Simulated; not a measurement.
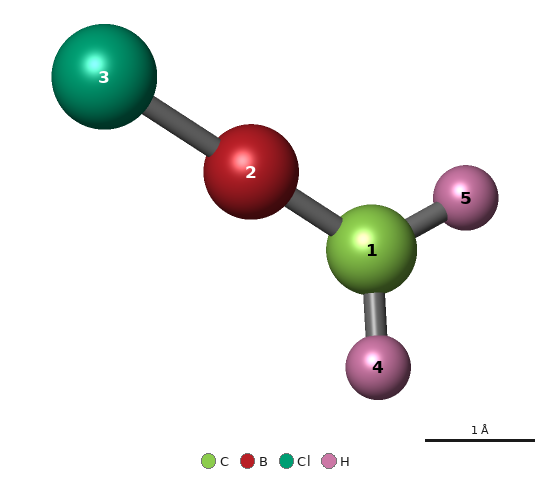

Orthographic view with a scale bar. Computed geometry: PBE0-D4/def2-TZVP optimisation. No frequency run is at hand to confirm it as a minimum.

Reconstruct the coordinates (Å) as seen: x to the right, y up, z towards the viewer, origin at the mean of the atomic positions.

```xyz
5
CH2BCl
C    0.53  -0.34  -0.19
B   -0.58   0.37   0.21
Cl  -1.93   1.25   0.70
H    0.59  -1.42  -0.08
H    1.39   0.14  -0.64
```

Timing: the PBE0-D4/def2-TZVP run behind this (5 atoms in its input) took 15 s (wall time) on 2 threads of Arm Neoverse N1. The host was shared with other jobs. The program was a development build.
